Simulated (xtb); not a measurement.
# Si2H2SF3: geometry relaxation (part 1 of 4)

- system: Si2H2SF3, multiplicity 2
- method: GFN1-xTB (xtb 6.7.1)

The geometry comes from this level: GFN2-xTB.

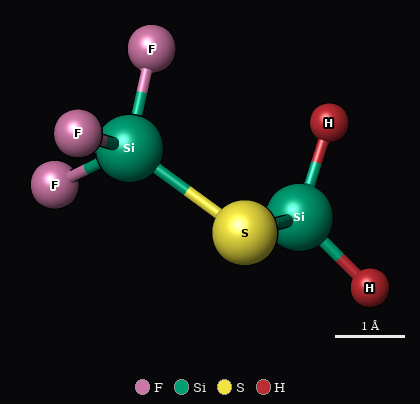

Figure 1. The input geometry (ball-and-stick view, seen at a tilt). Bond lengths as drawn: F–Si 1.58 to 1.59 Å, H–Si 1.45 to 1.46 Å and S–Si 2.08 to 2.19 Å.

Key numbers:

| quantity | value |
| --- | --- |
| outcome | converged |
| electrons treated | 37 |
| total energy | −24.141975 hartree |
| dispersion energy | −0.003193 hartree |
| basis functions | 46 |
| dipole moment | 2.21 D |
| hardware | 1 thread of Intel Xeon @ 2.70GHz, 189 GiB of memory available, shared host |
| wall time | 0.53 s |
| peak memory | 0.071 GiB |

Remarks:

Also noted for this run: no spin polarisation: high-spin states lie too high.

Input file (geom.xyz):
```
8

F      0.97653    -1.16737     1.25999
Si     1.13226    -0.75228    -0.26370
F      0.42940    -1.95265    -1.02390
F      2.67262    -0.86542    -0.58397
S      0.34332     1.12485    -0.71221
Si    -1.65874     0.85709     0.12483
H     -1.53323     0.72882     1.56929
H     -2.36216     2.02696    -0.37033
```

Launch command:
```bash
xtb geom.xyz --uhf 1 --gfn 1 --opt vtight > out.txt 2> xtb.err
```

Log:
```
* xtb version 6.7.1
   ID    Z sym.   atoms
    1    9 F      1, 3, 4
    2   14 Si     2, 6
    3   16 S      5
    4    1 H      7, 8

           -------------------------------------------------
          |                Calculation Setup                |
           -------------------------------------------------

          program call               : xtb geom.xyz --uhf 1 --gfn 1 --opt vtight
          coordinate file            : geom.xyz
          omp threads                :                     1

           -------------------------------------------------
          |                 G F N 1 - x T B                 |
           -------------------------------------------------

      * Hamiltonian:
        H0-scaling (s, p, d)           1.850000    2.250000    2.000000
        zeta-weighting                 0.000000
      * Dispersion:
        s8                             2.400000
        a1                             0.630000
        a2                             5.000000
        s9                             0.000000
      * Repulsion:
        kExp                           1.500000
        rExp                           1.000000
      * Coulomb:
        alpha                          2.000000
        third order                    atomic
        anisotropic                    false
      * Halogen bond correction:
        rad-scale                      1.300000
        damping                        0.440000

          ...................................................
          :                      SETUP                      :
          :.................................................:
          :  # basis functions                  46          :
          :  # atomic orbitals                  43          :
          :  # shells                           19          :
          :  # electrons                        37          :
          :  # halogen bonds                     0          :
          :  max. iterations                   250          :
          :  Hamiltonian                  GFN1-xTB          :
          :  restarted?                      false          :
          :  GBSA solvation                  false          :
          :  PC potential                    false          :
          :  electronic temp.          300.0000000     K    :
          :  accuracy                    1.0000000          :
          :  -> integral cutoff          0.2500000E+02      :
          :  -> integral neglect         0.1000000E-07      :
          :  -> SCF convergence          0.1000000E-05 Eh   :
          :  -> wf. convergence          0.2000000E-04 e    :
          :  Broyden damping             0.4000000          :
          :  net charge                          0          :
          :  unpaired electrons                  1          :
          ...................................................

 iter      E             dE          RMSdq      gap      omega  full diag
   1    -24.2040627 -0.242041E+02  0.730E+00    3.11       0.0  T
   2    -24.2125542 -0.849150E-02  0.426E+00    3.03       1.0  T
   3    -24.2056596  0.689464E-02  0.741E-01    2.99       1.0  T
   4    -24.2138373 -0.817769E-02  0.289E-01    2.98       1.0  T
   5    -24.2143655 -0.528197E-03  0.120E-01    2.99       1.0  T
   6    -24.2145212 -0.155672E-03  0.328E-02    3.00       1.1  T
   7    -24.2145188  0.234755E-05  0.202E-02    2.99       1.7  T
   8    -24.2145253 -0.646450E-05  0.213E-03    2.99      16.6  T
   9    -24.2145253 -0.538414E-07  0.585E-04    2.99      60.4  T
  10    -24.2145253 -0.459293E-08  0.455E-05    2.99     776.8  T
  11    -24.2145253 -0.291678E-10  0.119E-05    2.99    2967.3  T

   *** convergence criteria satisfied after 11 iterations ***

         #    Occupation            Energy/Eh            Energy/eV
      -------------------------------------------------------------
         1        2.0000           -0.8685699             -23.6350
       ...           ...                  ...                  ...
        13        2.0000           -0.5262043             -14.3187
        14        2.0000           -0.5228163             -14.2266
        15        2.0000           -0.4935949             -13.4314
        16        2.0000           -0.4761381             -12.9564
        17        2.0000           -0.4629178             -12.5966
        18        2.0000           -0.4465619             -12.1516
        19        1.0000           -0.3247386              -8.8366 (HOMO)
        20                         -0.2147197              -5.8428 (LUMO)
        21                         -0.1854807              -5.0472
        22                         -0.1753461              -4.7714
        23                         -0.1559797              -4.2444
        24                         -0.1110437              -3.0217
       ...                                ...                  ...
        43                          1.4109920              38.3950
      -------------------------------------------------------------
                  HL-Gap            0.1100189 Eh            2.9938 eV
             Fermi-level           -0.3276897 Eh           -8.9169 eV

 SCC (total)                   0 d,  0 h,  0 min,  0.021 sec
 SCC setup                      ...        0 min,  0.000 sec (  0.617%)
 Dispersion                     ...        0 min,  0.000 sec (  0.230%)
 classical contributions        ...        0 min,  0.000 sec (  0.102%)
 integral evaluation            ...        0 min,  0.005 sec ( 24.513%)
 iterations                     ...        0 min,  0.006 sec ( 30.263%)
 molecular gradient             ...        0 min,  0.009 sec ( 42.461%)
 printout                       ...        0 min,  0.000 sec (  1.728%)

         :::::::::::::::::::::::::::::::::::::::::::::::::::::
         ::                     SUMMARY                     ::
         :::::::::::::::::::::::::::::::::::::::::::::::::::::
         :: total energy             -24.135370215008 Eh    ::
         :: gradient norm              0.034755226112 Eh/a0 ::
         :: HOMO-LUMO gap              2.993767603676 eV    ::
         ::.................................................::
         :: SCC energy               -24.214525348823 Eh    ::
         :: -> electrostatic           0.036928115473 Eh    ::
         :: repulsion energy           0.082468118607 Eh    ::
         :: dispersion energy         -0.003312984791 Eh    ::
         :: halogen bond corr.         0.000000000000 Eh    ::
         :: add. restraining           0.000000000000 Eh    ::
         :: total charge               0.000000000000 e     ::
         :::::::::::::::::::::::::::::::::::::::::::::::::::::

      -----------------------------------------------------------
     |                   =====================                   |
     |                        A N C O P T                        |
     |                   =====================                   |
     |               Approximate Normal Coordinate               |
     |                Rational Function Optimizer                |
      -----------------------------------------------------------
      -----------------------------------------------------------
     |                   =====================                   |
     |                        A N C O P T                        |
     |                   =====================                   |
     |               Approximate Normal Coordinate               |
     |                Rational Function Optimizer                |
      -----------------------------------------------------------

          ...................................................
          :                      SETUP                      :
          :.................................................:
          :   optimization level         verytight          :
          :   max. optcycles                   200          :
          :   ANC micro-cycles                  20          :
          :   degrees of freedom                18          :
          :.................................................:
          :   RF solver                   davidson          :
          :   write xtbopt.log                true          :
          :   linear?                        false          :
          :   energy convergence         0.1000000E-06 Eh   :
          :   grad. convergence          0.2000000E-03 Eh/α :
          :   maxmium RF displ.          1.0000000          :
          :   Hlow (freq-cutoff)         0.1000000E-01      :
          :   Hmax (freq-cutoff)         5.0000000          :
          :   S6 in model hess.         20.0000000          :
          ...................................................

generating ANC from exact Hessian ...
Using Lindh-Hessian (1995)
 Shifting diagonal of input Hessian by    1.1013619825055764E-002
 Lowest  eigenvalues of input Hessian
    0.010000    0.010531    0.000000    0.000000    0.010873    0.000000
    0.000000    0.000000    0.000000    0.015256    0.016701    0.032422
    0.037958    0.039041    0.129074    0.179402    0.213638    0.217078
 Highest eigenvalues
    0.333293    0.425939    0.636595    1.408863    1.935442    2.031863

........................................................................
.............................. CYCLE    1 ..............................
........................................................................

 iter      E             dE          RMSdq      gap      omega  full diag
   1    -24.2145253 -0.242145E+02  0.164E-06    2.99       0.0  T
   2    -24.2145253 -0.781597E-13  0.743E-07    2.99   47611.1  T
   3    -24.2145253  0.461853E-13  0.582E-07    2.99   60723.4  T
     SCC iter.                  ...        0 min,  0.002 sec
     gradient                   ...        0 min,  0.009 sec
 * total energy  :   -24.1353702 Eh     change       -0.2327027E-11 Eh
   gradient norm :     0.0347549 Eh/α   predicted     0.0000000E+00 (-100.00%)
   displ. norm   :     0.4376103 α      lambda       -0.9877244E-02
   maximum displ.:     0.2955896 α      in ANC's #7, #5, #4, ...

........................................................................
.............................. CYCLE    2 ..............................
........................................................................

 iter      E             dE          RMSdq      gap      omega  full diag
   1    -24.2181292 -0.242181E+02  0.299E-01    3.52       0.0  T
   2    -24.2187293 -0.600119E-03  0.163E-01    3.50       1.0  T
   3    -24.2188829 -0.153588E-03  0.574E-02    3.50       1.0  T
   4    -24.2188880 -0.514680E-05  0.125E-02    3.50       2.8  T
   5    -24.2188896 -0.154751E-05  0.495E-03    3.50       7.1  T
   6    -24.2188898 -0.217705E-06  0.180E-03    3.50      19.6  T
   7    -24.2188898 -0.135635E-07  0.626E-04    3.50      56.5  T
   8    -24.2188898 -0.244150E-09  0.202E-05    3.50    1752.2  T
   9    -24.2188898 -0.312284E-11  0.407E-06    3.50    8684.6  T
     SCC iter.                  ...        0 min,  0.005 sec
     gradient                   ...        0 min,  0.009 sec
 * total energy  :   -24.1390356 Eh     change       -0.3665358E-02 Eh
   gradient norm :     0.0154362 Eh/α   predicted    -0.5884376E-02 (  60.54%)
   displ. norm   :     0.2743329 α      lambda       -0.2380439E-02
   maximum displ.:     0.2014682 α      in ANC's #5, #1, #4, ...

........................................................................
.............................. CYCLE    3 ..............................
........................................................................

 iter      E             dE          RMSdq      gap      omega  full diag
   1    -24.2209376 -0.242209E+02  0.107E-01    3.36       0.0  T
   2    -24.2209547 -0.171477E-04  0.466E-02    3.36       1.0  T
   3    -24.2209549 -0.176808E-06  0.263E-02    3.36       1.3  T
   4    -24.2209589 -0.403197E-05  0.568E-03    3.35       6.2  T
   5    -24.2209593 -0.355470E-06  0.226E-03    3.35      15.7  T
   6    -24.2209593 -0.434253E-07  0.938E-04    3.35      37.7  T
   7    -24.2209593 -0.108249E-08  0.145E-04    3.35     243.8  T
   8    -24.2209593 -0.735163E-10  0.196E-05    3.35    1805.8  T
     SCC iter.                  ...        0 min,  0.004 sec
     gradient                   ...        0 min,  0.009 sec
 * total energy  :   -24.1400336 Eh     change       -0.9979785E-03 Eh
   gradient norm :     0.0115104 Eh/α   predicted    -0.1279792E-02 (  28.24%)
   displ. norm   :     0.1710597 α      lambda       -0.7998148E-03
   maximum displ.:     0.1397761 α      in ANC's #1, #2, #3, ...

........................................................................
.............................. CYCLE    4 ..............................
........................................................................

 iter      E             dE          RMSdq      gap      omega  full diag
   1    -24.2185563 -0.242186E+02  0.110E-01    3.35       0.0  T
   2    -24.2186234 -0.670511E-04  0.506E-02    3.36       1.0  T
   3    -24.2186437 -0.203560E-04  0.260E-02    3.36       1.4  T
   4    -24.2186434  0.373583E-06  0.947E-03    3.36       3.7  T
   5    -24.2186448 -0.146830E-05  0.198E-03    3.36      17.9  T
   6    -24.2186449 -0.137028E-07  0.533E-04    3.36      66.3  T
   7    -24.2186449 -0.379551E-09  0.182E-04    3.36     194.3  T
   8    -24.2186449 -0.307345E-10  0.113E-05    3.36    3141.1  T
     SCC iter.                  ...        0 min,  0.004 sec
     gradient                   ...        0 min,  0.008 sec
 * total energy  :   -24.1403944 Eh     change       -0.3608019E-03 Eh
   gradient norm :     0.0091711 Eh/α   predicted    -0.4116085E-03 (  14.08%)
   displ. norm   :     0.1691287 α      lambda       -0.4408759E-03
   maximum displ.:     0.1348766 α      in ANC's #1, #3, #2, ...

........................................................................
.............................. CYCLE    5 ..............................
........................................................................

 iter      E             dE          RMSdq      gap      omega  full diag
   1    -24.2196447 -0.242196E+02  0.275E-02    3.38       0.0  T
   2    -24.2196527 -0.806474E-05  0.146E-02    3.38       2.4  T
   3    -24.2196545 -0.172296E-05  0.818E-03    3.38       4.3  T
   4    -24.2196548 -0.368347E-06  0.382E-03    3.38       9.3  T
   5    -24.2196549 -0.851738E-07  0.168E-03    3.38      21.0  T
   6    -24.2196549 -0.205656E-07  0.351E-04    3.38     100.9  T
   7    -24.2196549 -0.661249E-09  0.111E-04    3.38     318.9  T
   8    -24.2196549 -0.182894E-10  0.455E-06    3.38    7778.6  T
     SCC iter.                  ...        0 min,  0.004 sec
     gradient                   ...        0 min,  0.009 sec
 * total energy  :   -24.1407609 Eh     change       -0.3665326E-03 Eh
   gradient norm :     0.0065504 Eh/α   predicted    -0.2267433E-03 ( -38.14%)
   displ. norm   :     0.3235067 α      lambda       -0.5944280E-03
   maximum displ.:     0.2540956 α      in ANC's #1, #3, #2, ...

........................................................................
.............................. CYCLE    6 ..............................
........................................................................

 iter      E             dE          RMSdq      gap      omega  full diag
   1    -24.2209711 -0.242210E+02  0.371E-02    3.38       0.0  T
   2    -24.2209892 -0.180677E-04  0.205E-02    3.38       1.7  T
   3    -24.2209919 -0.276792E-05  0.846E-03    3.38       4.2  T
   4    -24.2209920 -0.382424E-07  0.505E-03    3.38       7.0  T
   5    -24.2209923 -0.308721E-06  0.239E-03    3.38      14.8  T
   6    -24.2209923 -0.273847E-07  0.453E-04    3.38      78.1  T
   7    -24.2209923 -0.537852E-09  0.526E-05    3.38     671.6  T
   8    -24.2209923 -0.338574E-11  0.663E-06    3.38    5328.9  T
     SCC iter.                  ...        0 min,  0.004 sec
     gradient                   ...        0 min,  0.009 sec
 * total energy  :   -24.1412058 Eh     change       -0.4448934E-03 Eh
   gradient norm :     0.0076720 Eh/α   predicted    -0.3283211E-03 ( -26.20%)
   displ. norm   :     0.3051601 α      lambda       -0.3813206E-03
   maximum displ.:     0.2527609 α      in ANC's #1, #3, #2, ...

........................................................................
.............................. CYCLE    7 ..............................
........................................................................
```
